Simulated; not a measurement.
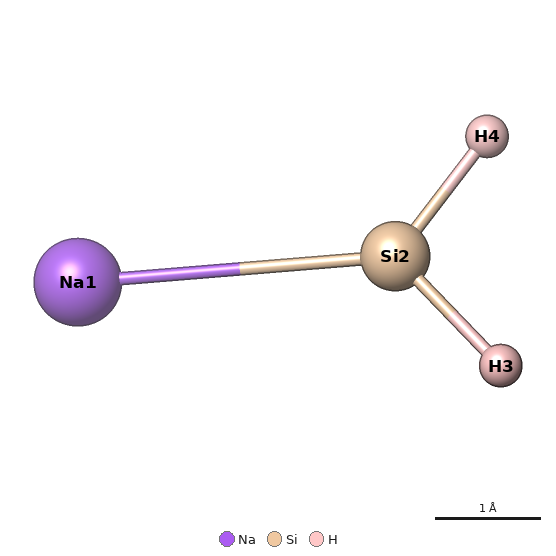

Figure made from data computed with an electronic-structure code.

Orthographic view. Atoms fade into the background with distance from the viewer. Charge +1, singlet. Geometry: atoms displaced at random (about 0.07 Å) from a stationary point of GFN2-xTB.

Write a Z-matrix (Å, degrees) in the order of the atom numbers, with these reference atoms: 2 to 1; 3 to 2, 1; 4 to 2, 3, 1.

```
Na 
Si   1   3.116
H    2   1.531   1   130.7
H    2   1.468   3   101.2   1  -172.7
```

The CCSD(T)/def2-TZVPP run behind this (4 atoms in its input) took 6 s on 4 threads (processor not recorded). The program was a development build.
